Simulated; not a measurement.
# MgNi2Se3: the cost of one run

Program: an electronic-structure code. Level of theory: DFT PBE, scalar-relativistic, plane waves, PAW. These are calculated values, not measurements.

## 1. Starting point

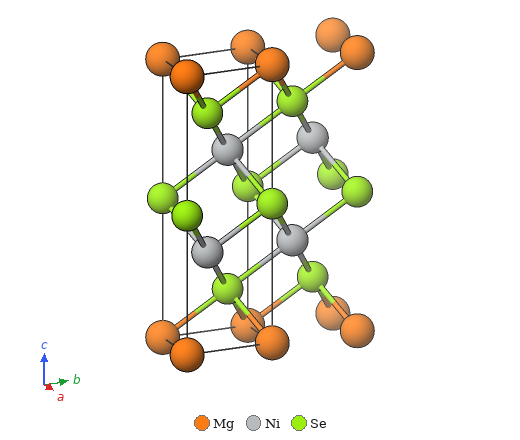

The starting structure, seen slightly off an axis (magnesium orange, nickel light grey, selenium green). 1×2×1 cells are drawn. Atoms on the faces are drawn again on the opposite ones.

Coordinates:

```xyz
6
Lattice="3.8585 0.0000 0.0000 -1.9293 3.3416 0.0000 0.0000 0.0000 9.4514" Properties=species:S:1:pos:R:3 pbc="T T T"
Mg    0.0000    0.0000    0.0000
Ni    1.9293    1.1139    3.1505
Ni    0.0000    2.2277    6.3009
Se    0.0000    2.2277    1.5752
Se    0.0000    0.0000    4.7257
Se    1.9293    1.1139    7.8762
```

The start is an ordering of an alloy on its end members' structure types: elements ordered on the sites of the MgSe type, Ni/Mg on Mg (P-3m1, No. 164).

## 2. Probe: one point on a coarse mesh

input.yaml

```yaml
crystal:
  lattice:
    - [3.85852781, 0.0, 0.0]
    - [-1.92926391, 3.34158311, 0.0]
    - [0.0, 0.0, 9.4514243]
  atoms:
    - { symbol: Mg, position: [0.0, 0.0, 0.0] }
    - { symbol: Ni, position: [0.66666667, 0.33333333, 0.33333333], spin: 2.0 }
    - { symbol: Ni, position: [0.33333333, 0.66666667, 0.66666667], spin: -2.0 }
    - { symbol: Se, position: [0.33333333, 0.66666667, 0.16666667] }
    - { symbol: Se, position: [0.0, 0.0, 0.5] }
    - { symbol: Se, position: [0.66666667, 0.33333333, 0.83333333] }
basis:
  ecutwfc: 420
kpoints:
  mp_grid: { grid: [6, 6, 2] }
hamiltonian:
  xc: pbe
scf:
  occupations: { method: gaussian, width: 0.1 }
  lower_state_search: "off"
output:
  forces: true
  stress: true
  eigenvalues: true
  populations: true
magnetization:
  spin_polarized: true
```

Started as:

```bash
$ dft run input.yaml --threads 1 --pin off --max-ram 2560MiB --backend cpu --events-out ev --progress --plain --runs-dir out
```

Q: Estimate wall time and peak memory on 1 thread of Intel Xeon 6975P-C (Granite Rapids), shared host.

About 14 s, with a peak of 0.47 GiB.
